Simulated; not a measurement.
Run report: BHF₂, geometry relaxation

BHF₂, SMILES FBF, computed with RKS PBE-D4/def2-SVP.

Figures and captions count atoms from 1; the log counts them from 0 in places.

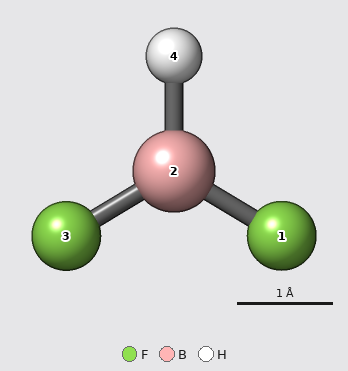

*The structure as given in the input (ball-and-stick view, seen on its broad side; atoms are numbered from 1 in the order of the input).*

Bond lengths as drawn: B–F 1.32 Å and B–H 1.21 Å.

### Input file
```yaml
crystal:
  periodic: [false, false, false]
  atoms:
    - { symbol: F, position_ang: [-0.20282202, -1.13384043, -0.00367862] }
    - { symbol: B, position_ang: [0.48893925, -0.00426565, -0.00250486] }
    - { symbol: F, position_ang: [-0.18366817, 1.13678868, 0.00537715] }
    - { symbol: H, position_ang: [1.69982094, -0.0144626, -0.00845366] }
basis:
  gaussian: { orbitals: def2-SVP }
hamiltonian:
  xc: pbe
  dispersion: d4
relax:
  f_tol: 0.002
  max_steps: 150
```

Run as:
```bash
dft run input.yaml --threads 2 --pin off --max-ram 5120MiB --backend cpu --events-out ev --progress --plain --runs-dir out
```

### Output
```
The last accepted step is kept in [file] (removed where the run ends without a failure and the disk answers)
Engine: dft, x86_64-unknown-linux-gnu
Functional definition: PBE
  parameter kappa = 0.804
  parameter beta = 0.06672455060314922
  exchange = pbe_x(kappa = kappa, mu = beta*pi^2/3)
  correlation = pbe_c(beta = beta)
508 factors; their error is unknown
mean field evaluation 1: about -6116.6772 eV, gradient 3.2e1 eV
mean field evaluation 2: about -6114.0817 eV, gradient 5.4e1 eV
mean field evaluation 4: about -6118.2240 eV, gradient 5.3e-1 eV
mean field evaluation 8: about -6118.1995 eV, gradient 3.8e-2 eV
mean field evaluation 16: about -6118.1995 eV, gradient 8.4e-6 eV
mean field -6118.19951599 eV, -224.8396851481 hartree, gradient 8.4e-6 eV, S^2 0.000000; 0 other end points of the search recorded, 0 dependent functions left out
the calculation of the forces begins
reference -6118.19953992 eV, -224.8396860275 hartree; 12, 12 occupied and 35, 35 virtual orbitals, 508 factors
relax step   1: F+E_penalty+E_count = -6118.22889780 eV  Δ(F+E_penalty+E_count) = +0.000e0 eV  max|allowed force component| = 2.123e-2 eV/Å  Δτ_max = 0.0000 Å  (24 SCF iters, accepted)
these checks for a lower state are left out or cut short: starts, cluster_reference, orbital_swaps, neighbouring_geometries, increment
508 factors; their error is unknown
mean field -6118.19951876 eV, -224.8396852498 hartree, gradient 1.5e-5 eV, S^2 0.000000; 0 other end points of the search recorded, 0 dependent functions left out
the calculation of the forces begins
reference -6118.19954269 eV, -224.8396861293 hartree; 12, 12 occupied and 35, 35 virtual orbitals, 508 factors
relax step   2: F+E_penalty+E_count = -6118.22890295 eV  Δ(F+E_penalty+E_count) = -5.153e-6 eV  max|allowed force component| = 7.800e-3 eV/Å  Δτ_max = 0.0002 Å  (17 SCF iters, accepted)
these checks for a lower state are left out or cut short: starts, cluster_reference, orbital_swaps, neighbouring_geometries, increment
508 factors; their error is unknown
mean field -6118.19951848 eV, -224.8396852396 hartree, gradient 2.4e-5 eV, S^2 0.000000; 0 other end points of the search recorded, 0 dependent functions left out
the calculation of the forces begins
reference -6118.19954241 eV, -224.8396861191 hartree; 12, 12 occupied and 35, 35 virtual orbitals, 508 factors
relax step   3: F+E_penalty+E_count = -6118.22890370 eV  Δ(F+E_penalty+E_count) = -7.466e-7 eV  max|allowed force component| = 3.227e-4 eV/Å  Δτ_max = 0.0001 Å  (16 SCF iters, accepted)
508 factors; their error is unknown
mean field evaluation 32: about -6118.2240 eV, gradient 5.3e-1 eV
```

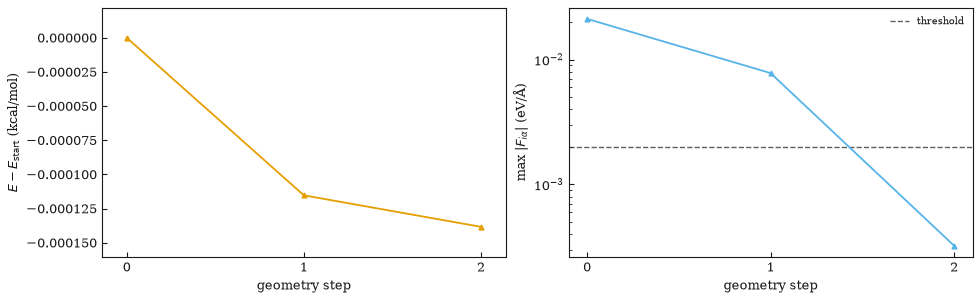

*Progress of the relaxation, step by step (the first geometry is step 0 here and step 1 in the log).*

No atom moves by more than 0.005 Å after the best rigid fit. After 2 geometry steps the energy has fallen by next to nothing (0.0 kcal/mol). Largest force component: 0.021 eV/Å at the start, 0.00032 eV/Å at the end.

```
mean field -6118.19951848 eV, -224.8396852396 hartree, gradient 2.6e-5 eV, S^2 0.000000; 1 other end points of the search recorded, 0 dependent functions left out
the calculation of the forces begins
reference -6118.19954241 eV, -224.8396861191 hartree; 12, 12 occupied and 35, 35 virtual orbitals, 508 factors
Total energy: -6118.22892763 eV, -224.8407660060 hartree
Atom 0 at    -0.202904    -1.133589    -0.003677 Å, force     0.000120    -0.000114    -0.000001 eV/Å
Atom 1 at     0.488777    -0.004266    -0.002504 Å, force    -0.000323    -0.000006     0.000002 eV/Å
Atom 2 at    -0.183752     1.136539     0.005377 Å, force     0.000123     0.000118    -0.000000 eV/Å
Atom 3 at     1.700150    -0.014463    -0.008455 Å, force     0.000080     0.000003    -0.000000 eV/Å
Dipole moment:     0.138502    -0.001166    -0.000681 e Å
```

### Trajectory as extended XYZ (Å, eV, eV/Å), 3 frames, from step=1 to step=3
```
4
Properties=species:S:1:pos:R:3:forces:R:3 step=1 energy=-6118.22890
F    -0.2028   -1.1338   -0.0037    0.0051   0.0109   0.0000
B     0.4889   -0.0043   -0.0025   -0.0212   0.0001   0.0001
F    -0.1837    1.1368    0.0054    0.0049  -0.0109  -0.0001
H     1.6998   -0.0145   -0.0085    0.0113  -0.0001  -0.0001
4
Properties=species:S:1:pos:R:3:forces:R:3 step=2 energy=-6118.22890
F    -0.2029   -1.1337   -0.0037    0.0024   0.0044   0.0000
B     0.4888   -0.0043   -0.0025   -0.0078   0.0000   0.0000
F    -0.1837    1.1366    0.0054    0.0023  -0.0044   0.0000
H     1.7001   -0.0145   -0.0085    0.0031   0.0000   0.0000
4
Properties=species:S:1:pos:R:3:forces:R:3 step=3 energy=-6118.22890
F    -0.2029   -1.1336   -0.0037    0.0001  -0.0001   0.0000
B     0.4888   -0.0043   -0.0025   -0.0003   0.0000   0.0000
F    -0.1838    1.1365    0.0054    0.0001   0.0001   0.0000
H     1.7002   -0.0145   -0.0085    0.0001   0.0000   0.0000
```

### Key numbers

- outcome: converged
- total energy: −6118.2289 eV
- mean-field energy: −6118.1995 eV
- SCF solution under orbital rotations: stable
- largest force (length of the vector) at the end: under 0.001 eV/Å
- hardware: 2 threads of Intel Xeon @ 2.50GHz (Skylake/Cascade Lake), 12 GiB of memory available, shared host
- wall time: 2.3 s (CPU time 4.2 s)
- peak memory: 0.12 GiB
